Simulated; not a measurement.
# How the atoms of ZrSeS vibrate

A single layer of ZrSeS with a hexagonal cell, 3.0 Å from its lowest to its highest nuclei. Drawn are two of the zone-centre modes. The arrows give direction and relative size of each atom's displacement. Modes computed with PBEsol by linear response (a plane-wave cutoff of 420 eV and 12 × 12 × 1 k-points).

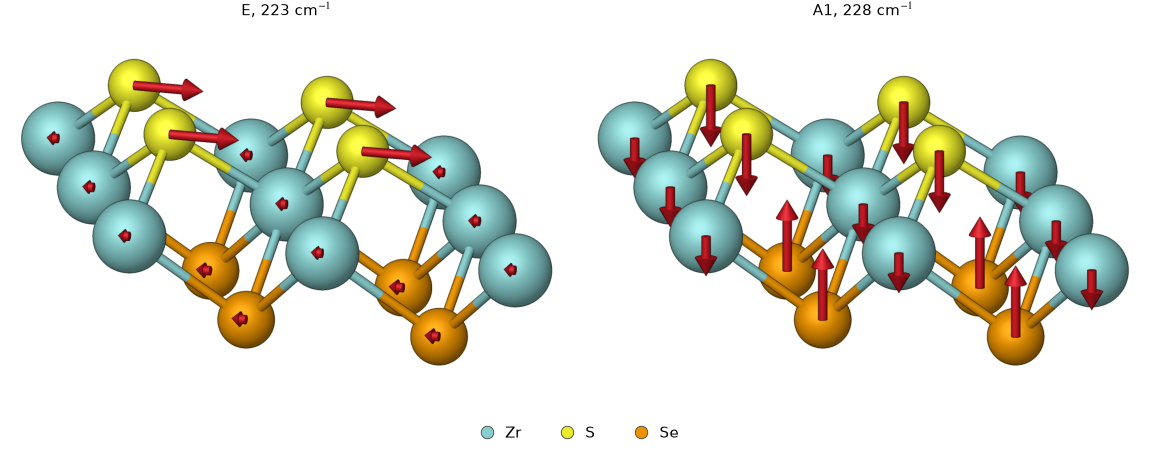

- The E mode at 223 cm⁻¹ is twofold, so the motion can also point elsewhere; in it S has 84 % of the kinetic energy.
- The A1 mode at 228 cm⁻¹: Se has 60 % of the kinetic energy.

The run (DFPT phonons, PBEsol, ZrSeS, 3 atoms, k-mesh 12×12×1, cutoff 420 eV) took 83 s on 4 threads of Arm Neoverse V1, shared host.
